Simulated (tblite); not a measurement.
# Run report: C$_{2}$H$_{7}$ClOSi$_{2}$, geometry relaxation

The run: geometry relaxation of C$_{2}$H$_{7}$ClOSi$_{2}$, SMILES C=C[SiH2]O[SiH2]Cl. Method and program: GFN2-xTB geometry optimisation, gas phase (tblite 0.8.0).

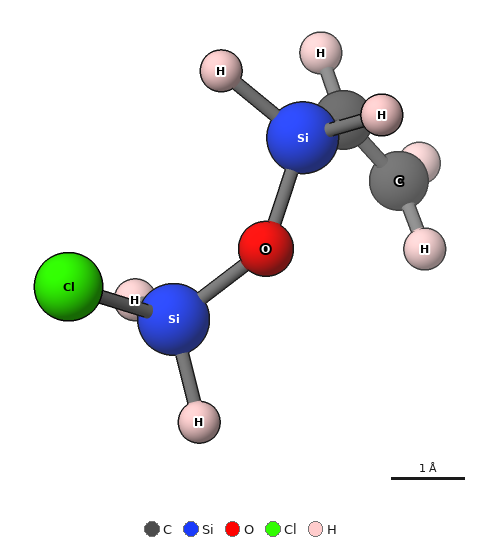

Figure 1. The input geometry (ball-and-stick view, seen at a tilt). Bond lengths as drawn: Cl–Si 2.05 Å, C–C 1.35 Å, C–H 1.08 to 1.09 Å, C–Si 1.82 Å, H–Si 1.48 to 1.49 Å and O–Si 1.65 Å.

Key numbers

| quantity | value |
| --- | --- |
| outcome | converged |
| total energy | −545.4302 eV |
| hardware | 1 CPU thread, shared host |
| wall time | 0.8 s |
| peak memory | 0.18 GiB |

Input file
```
{"job": {"xc": "GFN2-xTB", "basis": "xTB", "kind": "relax"}, "charge": 0, "multiplicity": 1}
C      2.070800    -0.900200     0.623400
C      1.704500     0.030100    -0.290300
Si     0.326800     1.210800    -0.141400
O     -1.043200     0.526400     0.475400
Si    -2.248200    -0.499800     0.009300
Cl    -3.608200     0.635600    -1.027900
H      2.910900    -1.549300     0.439400
H      1.537800    -1.022400     1.568500
H      2.279700     0.116500    -1.200500
H      0.722400     2.336100     0.734700
H      0.014000     1.753500    -1.491500
H     -2.937100    -1.088300     1.179800
H     -1.734700    -1.548700    -0.896500
```

The first line tells a small driver script what to run in tblite; the rest is the geometry in Å.

Run as:
```bash
OMP_NUM_THREADS=1 python <driver script> task.json out
```

Output
```
step      E/eV     max force
  0    -545.12666    2.550
  1    -545.20234    1.835
  2    -545.24346    0.456
  3    -545.26146    0.416
  4    -545.27902    0.368
  5    -545.28673    0.316
  6    -545.30126    0.373
  7    -545.31614    0.623
  8    -545.33279    0.552
  9    -545.34169    0.229
 10    -545.34547    0.117
 11    -545.34733    0.146
 12    -545.34947    0.168
 13    -545.35132    0.120
 14    -545.35293    0.125
 15    -545.35450    0.122
 16    -545.35636    0.169
 17    -545.35850    0.158
 18    -545.36072    0.132
 19    -545.36282    0.126
 20    -545.36474    0.125
 21    -545.36648    0.117
 22    -545.36805    0.100
 23    -545.36961    0.100
 24    -545.37135    0.128
 25    -545.37320    0.124
 26    -545.37472    0.098
 27    -545.37567    0.085
 28    -545.37635    0.101
 29    -545.37715    0.110
 30    -545.37807    0.089
 31    -545.37889    0.074
 32    -545.37945    0.068
 33    -545.37987    0.052
 34    -545.38034    0.060
 35    -545.38091    0.061
 36    -545.38140    0.065
 37    -545.38174    0.062
 38    -545.38209    0.066
 39    -545.38260    0.079
 40    -545.38330    0.090
 41    -545.38402    0.077
 42    -545.38456    0.056
 43    -545.38495    0.050
 44    -545.38539    0.061
 45    -545.38596    0.062
 46    -545.38649    0.061
 47    -545.38688    0.053
 48    -545.38726    0.059
 49    -545.38764    0.062
 50    -545.38802    0.045
 51    -545.38830    0.040
 52    -545.38852    0.033
 53    -545.38852    0.033
 54    -545.38860    0.030
 55    -545.38905    0.039
 56    -545.38916    0.040
 57    -545.38945    0.048
 58    -545.38967    0.059
 59    -545.39004    0.057
 60    -545.39045    0.059
 61    -545.39079    0.047
 62    -545.39103    0.045
 63    -545.39132    0.051
 64    -545.39173    0.060
 65    -545.39223    0.066
 66    -545.39267    0.069
 67    -545.39302    0.067
 68    -545.39337    0.058
 69    -545.39379    0.059
 70    -545.39426    0.065
 71    -545.39479    0.062
 72    -545.39544    0.083
 73    -545.39635    0.095
 74    -545.39763    0.102
 75    -545.39914    0.117
 76    -545.40046    0.105
 77    -545.40152    0.076
 78    -545.40250    0.145
 79    -545.40377    0.118
 80    -545.40555    0.113
 81    -545.40907    0.153
 82    -545.41024    0.108
 83    -545.41193    0.098
 84    -545.41284    0.080
 85    -545.41350    0.090
 86    -545.41434    0.097
 87    -545.41546    0.133
 88    -545.41642    0.101
 89    -545.41697    0.057
 90    -545.41728    0.049
 91    -545.41752    0.047
 92    -545.41782    0.064
 93    -545.41818    0.066
 94    -545.41852    0.047
 95    -545.41877    0.056
 96    -545.41926    0.072
 97    -545.42010    0.124
 98    -545.42144    0.146
 99    -545.42275    0.101
100    -545.42270    0.125
101    -545.42379    0.086
102    -545.42407    0.071
103    -545.42497    0.043
104    -545.42540    0.065
105    -545.42579    0.057
106    -545.42604    0.043
107    -545.42630    0.038
108    -545.42650    0.033
109    -545.42667    0.044
110    -545.42687    0.038
111    -545.42709    0.034
112    -545.42726    0.036
113    -545.42741    0.039
114    -545.42757    0.037
115    -545.42780    0.040
116    -545.42810    0.047
117    -545.42836    0.033
118    -545.42851    0.032
119    -545.42861    0.032
120    -545.42875    0.038
121    -545.42897    0.041
122    -545.42941    0.058
123    -545.42962    0.057
124    -545.42975    0.031
125    -545.42981    0.017
126    -545.42985    0.017
127    -545.42990    0.020
128    -545.42994    0.021
129    -545.42997    0.015
130    -545.43000    0.014
131    -545.43002    0.018
132    -545.43004    0.027
133    -545.43008    0.024
134    -545.43011    0.015
135    -545.43012    0.009
136    -545.43013    0.008
137    -545.43014    0.008
138    -545.43014    0.008
139    -545.43015    0.007
140    -545.43016    0.006
141    -545.43016    0.007
142    -545.43017    0.008
143    -545.43017    0.004
144    -545.43017    0.004
145    -545.43018    0.004
146    -545.43018    0.006
147    -545.43018    0.006
148    -545.43018    0.003
```

Trajectory as extended XYZ (Å, eV, eV/Å), 12 frames, from step=0 to step=148
```
13
Properties=species:S:1:pos:R:3:forces:R:3 step=0 energy=-545.12666
C     2.0708   -0.9002    0.6234   -0.5240   1.0530  -0.8700
C     1.7045    0.0301   -0.2903    1.2100  -1.9970   1.0250
Si    0.3268    1.2108   -0.1414   -1.1640   1.4480  -0.0430
O    -1.0432    0.5264    0.4754   -0.3740  -0.6100  -0.3670
Si   -2.2482   -0.4998    0.0093   -0.0550   0.4440  -0.0920
Cl   -3.6082    0.6356   -1.0279    0.4770  -0.3950   0.3590
H     2.9109   -1.5493    0.4394    0.0150  -0.0650   0.1350
H     1.5378   -1.0224    1.5685    0.2090   0.0420  -0.4750
H     2.2797    0.1165   -1.2005    0.1940  -0.1600   0.0050
H     0.7224    2.3361    0.7347   -0.3210  -0.2780   0.0180
H     0.0140    1.7535   -1.4915   -0.0020  -0.1890   0.3150
H    -2.9371   -1.0883    1.1798    0.4010   0.3840  -0.2350
H    -1.7347   -1.5487   -0.8965   -0.0640   0.3260   0.2250
13
Properties=species:S:1:pos:R:3:forces:R:3 step=13 energy=-545.35132
C     2.0669   -0.9007    0.6057   -0.0110   0.0770  -0.0780
C     1.7381    0.0057   -0.3062   -0.0070  -0.0170   0.0120
Si    0.3155    1.2412   -0.1629    0.0150  -0.0550   0.0060
O    -1.0149    0.4726    0.4021    0.0250  -0.0240  -0.0330
Si   -2.2447   -0.4820   -0.0220    0.0390  -0.0370   0.0320
Cl   -3.5906    0.6138   -1.0140   -0.0250   0.0030  -0.0220
H     2.9095   -1.5653    0.4716   -0.0610  -0.0200   0.0360
H     1.5126   -1.0194    1.5261    0.0320   0.0420  -0.0990
H     2.3412    0.0584   -1.2095   -0.0210   0.0170   0.1170
H     0.5235    2.2787    0.8406    0.0110   0.0020   0.0270
H    -0.0270    1.7587   -1.4870    0.0670   0.0460  -0.0320
H    -2.7987   -0.9364    1.2401    0.0030   0.0030   0.0350
H    -1.7355   -1.5247   -0.9023   -0.0670  -0.0380   0.0000
13
Properties=species:S:1:pos:R:3:forces:R:3 step=26 energy=-545.37472
C     2.0377   -0.8850    0.5850    0.0660  -0.0110   0.0400
C     1.7803    0.0463   -0.3190   -0.0390   0.0270   0.0050
Si    0.3497    1.2610   -0.1746   -0.0550   0.0690  -0.0420
O    -0.9679    0.4039    0.2735   -0.0030   0.0210   0.0100
Si   -2.2558   -0.5202   -0.0090    0.0040   0.0230  -0.0320
Cl   -3.6058    0.5764   -1.0014   -0.0380   0.0090   0.0210
H     2.8515   -1.5848    0.4861    0.0580  -0.0640  -0.0050
H     1.4443   -0.9801    1.4793   -0.0400  -0.0260   0.0040
H     2.4126    0.1058   -1.1959    0.0410   0.0040   0.0090
H     0.4799    2.2408    0.9054    0.0070  -0.0550  -0.0530
H     0.0910    1.8495   -1.4900   -0.0130   0.0370   0.0270
H    -2.7448   -0.8816    1.3111   -0.0060   0.0170   0.0020
H    -1.8770   -1.6315   -0.8683    0.0180  -0.0520   0.0130
13
Properties=species:S:1:pos:R:3:forces:R:3 step=40 energy=-545.38330
C     2.0329   -0.8921    0.5779    0.0070  -0.0340   0.0170
C     1.8057    0.0588   -0.3173    0.0440  -0.0010   0.0390
Si    0.3608    1.2678   -0.2089    0.0570  -0.0410  -0.0030
O    -0.9644    0.3894    0.1531   -0.0200   0.0040   0.0260
Si   -2.2723   -0.5311   -0.0102   -0.0280   0.0110  -0.0080
Cl   -3.6650    0.5418   -0.9712   -0.0130  -0.0190  -0.0040
H     2.8623   -1.5834    0.5037   -0.0410   0.0570   0.0020
H     1.3878   -1.0274    1.4346    0.0230  -0.0040  -0.0870
H     2.4985    0.1545   -1.1464   -0.0400   0.0070   0.0250
H     0.4703    2.1928    0.9151    0.0060   0.0270   0.0340
H     0.1268    1.9410   -1.4837    0.0060  -0.0090  -0.0460
H    -2.7150   -0.8123    1.3467    0.0060   0.0000   0.0000
H    -1.9328   -1.6992   -0.8111   -0.0060   0.0030   0.0060
13
Properties=species:S:1:pos:R:3:forces:R:3 step=53 energy=-545.38852
C     2.0341   -0.9102    0.5614   -0.0080  -0.0230  -0.0130
C     1.8269    0.0712   -0.3040    0.0100   0.0160   0.0250
Si    0.3684    1.2631   -0.2189   -0.0070   0.0060  -0.0090
O    -0.9866    0.4151    0.1067    0.0030  -0.0030  -0.0080
Si   -2.2923   -0.5179   -0.0021   -0.0020  -0.0030   0.0050
Cl   -3.7337    0.4862   -0.9656    0.0240   0.0100   0.0040
H     2.8927   -1.5628    0.5140    0.0130  -0.0180  -0.0240
H     1.3399   -1.1125    1.3617   -0.0150   0.0120  -0.0050
H     2.5602    0.2272   -1.0871   -0.0060   0.0020   0.0290
H     0.4770    2.1778    0.9179   -0.0150   0.0120  -0.0230
H     0.1707    1.9327   -1.5042   -0.0030  -0.0050   0.0020
H    -2.6992   -0.7596    1.3728   -0.0090  -0.0040   0.0190
H    -1.9626   -1.7099   -0.7704    0.0150  -0.0020  -0.0010
13
Properties=species:S:1:pos:R:3:forces:R:3 step=67 energy=-545.39302
C     2.0114   -0.9319    0.5433    0.0220   0.0260   0.0310
C     1.8355    0.0959   -0.2738    0.0000  -0.0220  -0.0220
Si    0.3673    1.2775   -0.2213   -0.0080  -0.0110   0.0010
O    -0.9601    0.3960    0.1266   -0.0180   0.0050   0.0110
Si   -2.2741   -0.5233    0.0124   -0.0180   0.0000  -0.0040
Cl   -3.6914    0.5109   -0.9572    0.0240  -0.0230   0.0030
H     2.8612   -1.5947    0.4753    0.0210   0.0020  -0.0150
H     1.3128   -1.1551    1.3333   -0.0620  -0.0040  -0.0260
H     2.5840    0.2703   -1.0376    0.0190   0.0160   0.0050
H     0.4274    2.2416    0.8759    0.0210   0.0060  -0.0010
H     0.1643    1.9015   -1.5299    0.0010  -0.0170   0.0100
H    -2.7003   -0.7667    1.3815    0.0040   0.0100   0.0190
H    -1.9424   -1.7214   -0.7462   -0.0060   0.0120  -0.0140
13
Properties=species:S:1:pos:R:3:forces:R:3 step=80 energy=-545.40555
C     1.9421   -0.9743    0.4686    0.0160   0.0610   0.0510
C     1.8633    0.1510   -0.2260   -0.0280  -0.0410  -0.0040
Si    0.3569    1.2789   -0.2278   -0.0150   0.0680  -0.0440
O    -0.9199    0.3803    0.2519    0.0560   0.0490  -0.0290
Si   -2.2348   -0.5313    0.0756    0.0580   0.0500   0.0050
Cl   -3.5851    0.5151   -0.9614   -0.0990   0.0510  -0.0180
H     2.8092   -1.6144    0.4543    0.0560  -0.0450  -0.0220
H     1.1323   -1.2937    1.1054   -0.0220  -0.0200  -0.0310
H     2.7019    0.4374   -0.8503   -0.0010   0.0050   0.0570
H     0.4031    2.3679    0.7525    0.0090  -0.0870  -0.0360
H     0.1215    1.7590   -1.5927   -0.0400  -0.0030   0.0310
H    -2.6815   -0.7611    1.4382   -0.0370  -0.0230   0.0190
H    -1.9134   -1.7144   -0.7059    0.0460  -0.0640   0.0200
13
Properties=species:S:1:pos:R:3:forces:R:3 step=94 energy=-545.41852
C     1.9059   -1.0072    0.4106   -0.0110   0.0100   0.0140
C     1.8755    0.1753   -0.1857    0.0180   0.0050   0.0270
Si    0.3548    1.2819   -0.2645    0.0020   0.0030  -0.0040
O    -0.9074    0.4072    0.2919    0.0040   0.0150  -0.0180
Si   -2.2117   -0.5192    0.1110   -0.0090   0.0330  -0.0010
Cl   -3.5726    0.5160   -0.9359    0.0000  -0.0410   0.0090
H     2.7951   -1.6172    0.4651   -0.0020  -0.0040  -0.0190
H     1.0230   -1.4119    0.8797    0.0010  -0.0260  -0.0040
H     2.7872    0.5473   -0.6376   -0.0150   0.0200  -0.0040
H     0.4285    2.4157    0.6589   -0.0130  -0.0390  -0.0230
H     0.0552    1.6789   -1.6421    0.0330   0.0100   0.0110
H    -2.6902   -0.7486    1.4644    0.0080   0.0030   0.0080
H    -1.8476   -1.7177   -0.6335   -0.0160   0.0100   0.0040
13
Properties=species:S:1:pos:R:3:forces:R:3 step=107 energy=-545.42630
C     1.8958   -1.0445    0.3600    0.0080   0.0120  -0.0200
C     1.8824    0.1923   -0.1148   -0.0130  -0.0160  -0.0070
Si    0.3643    1.2935   -0.2847    0.0220  -0.0160  -0.0010
O    -0.9438    0.4665    0.2312    0.0120   0.0000  -0.0360
Si   -2.2259   -0.5026    0.1390    0.0200  -0.0070   0.0060
Cl   -3.6619    0.4199   -0.9088    0.0040   0.0040   0.0010
H     2.8007   -1.6299    0.4329   -0.0110  -0.0020   0.0070
H     0.9932   -1.5290    0.6969   -0.0260   0.0190   0.0050
H     2.8223    0.6227   -0.4397    0.0020   0.0190   0.0060
H     0.4132    2.4510    0.6058   -0.0070   0.0020   0.0220
H     0.1559    1.6668   -1.6860   -0.0100  -0.0150   0.0120
H    -2.6552   -0.6863    1.5165    0.0120   0.0030  -0.0040
H    -1.8454   -1.7198   -0.5660   -0.0130  -0.0040   0.0100
13
Properties=species:S:1:pos:R:3:forces:R:3 step=121 energy=-545.42897
C     1.8790   -1.0453    0.3326   -0.0110  -0.0090   0.0180
C     1.8955    0.2081   -0.0942   -0.0150  -0.0080  -0.0040
Si    0.3775    1.3005   -0.2972   -0.0210   0.0350  -0.0050
O    -0.9375    0.4603    0.1732    0.0120  -0.0120  -0.0040
Si   -2.2209   -0.5087    0.1464    0.0000   0.0130   0.0100
Cl   -3.6809    0.3926   -0.8889    0.0190  -0.0160   0.0080
H     2.7717   -1.6432    0.4368    0.0150  -0.0010  -0.0030
H     0.9536   -1.5289    0.6046   -0.0070   0.0010  -0.0040
H     2.8484    0.6537   -0.3522    0.0150  -0.0020  -0.0010
H     0.4017    2.4491    0.6100   -0.0090  -0.0210  -0.0280
H     0.1815    1.6630   -1.7029    0.0140   0.0190   0.0170
H    -2.6144   -0.6508    1.5395   -0.0010  -0.0030  -0.0010
H    -1.8595   -1.7499   -0.5255   -0.0110   0.0030  -0.0040
13
Properties=species:S:1:pos:R:3:forces:R:3 step=134 energy=-545.43011
C     1.8680   -1.0462    0.3254   -0.0030  -0.0130   0.0070
C     1.8975    0.2124   -0.0853    0.0070   0.0070  -0.0080
Si    0.3847    1.3092   -0.3087    0.0000  -0.0050   0.0010
O    -0.9294    0.4460    0.1173   -0.0040   0.0000   0.0000
Si   -2.2179   -0.5141    0.1525    0.0030  -0.0050  -0.0050
Cl   -3.6956    0.3674   -0.8723   -0.0030   0.0030   0.0030
H     2.7577   -1.6465    0.4433    0.0070  -0.0010  -0.0020
H     0.9355   -1.5324    0.5657   -0.0060   0.0030   0.0030
H     2.8590    0.6571   -0.3138   -0.0050   0.0030   0.0030
H     0.3804    2.4444    0.6131    0.0010   0.0020   0.0010
H     0.2202    1.7025   -1.7090   -0.0010   0.0030  -0.0030
H    -2.5831   -0.6277    1.5562    0.0030   0.0030  -0.0030
H    -1.8816   -1.7715   -0.5022    0.0020  -0.0010   0.0010
13
Properties=species:S:1:pos:R:3:forces:R:3 step=148 energy=-545.43018
C     1.8689   -1.0453    0.3311   -0.0010   0.0010  -0.0020
C     1.8971    0.2104   -0.0892    0.0000  -0.0010   0.0020
Si    0.3850    1.3090   -0.3089    0.0010   0.0010   0.0000
O    -0.9308    0.4440    0.1070    0.0000   0.0000   0.0000
Si   -2.2191   -0.5160    0.1483    0.0010   0.0030   0.0000
Cl   -3.7006    0.3679   -0.8693   -0.0010  -0.0020   0.0020
H     2.7594   -1.6453    0.4460   -0.0020  -0.0010   0.0020
H     0.9370   -1.5284    0.5810    0.0020   0.0010   0.0000
H     2.8573    0.6534   -0.3255    0.0010   0.0000  -0.0010
H     0.3813    2.4381    0.6208   -0.0010   0.0000   0.0000
H     0.2227    1.7131   -1.7065    0.0000  -0.0010   0.0000
H    -2.5781   -0.6266    1.5538    0.0000  -0.0020  -0.0020
H    -1.8845   -1.7738   -0.5062   -0.0010   0.0000   0.0000
```

Hardware: one thread of Intel Xeon 6975P-C. The machine was shared with other jobs.
